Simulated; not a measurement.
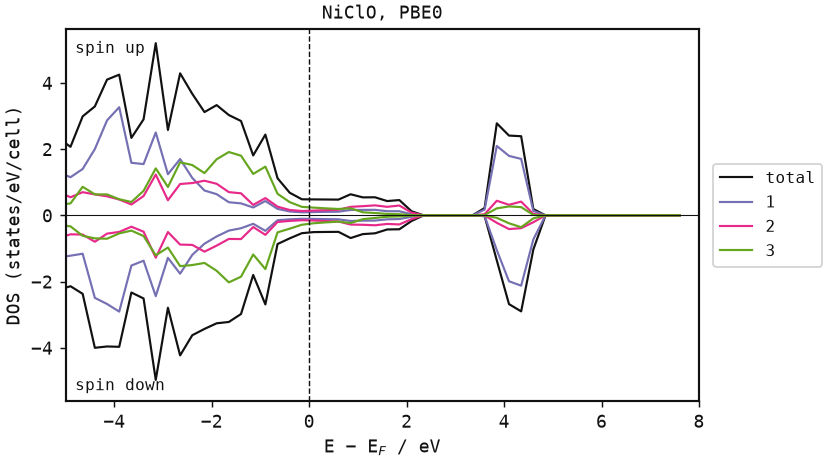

Density of states. Energies are counted from the Fermi level. The partial curves are projected on Löwdin-orthogonalised atomic shells. Spin-down states are drawn negative.

System: NiClO, space group Pmmn (No. 59), 6 atoms in the cell, a structure borrowed from another compound.

Level of theory: DFT with PBE0, PAW plane waves, spin-polarised, 5×6×3 k mesh, Gaussian smearing of 0.045 eV.

Q: Assign each number in the legend. The candidates: Cl, Ni, O.

A: 1 is Ni; 2 is O; 3 is Cl.

Q: What is the density of states at the Fermi level?

A: It is a metal. The density of states at the Fermi level is about 1 per eV and cell (mean within 0.25 eV), or 0.17 per atom.

This magnetic state lies 25 meV an atom above the lowest one found. The structure was built from a prototype or by substitution, so it need not be a known phase. The atoms aren't at rest in this cell (largest force 0.7 eV/Å), so the relaxed material can differ. The cell is at −7 GPa in this functional.

Run time: the run behind this (6 atoms in its input) took 15 min on 2 threads (processor not recorded). The program was a development build.
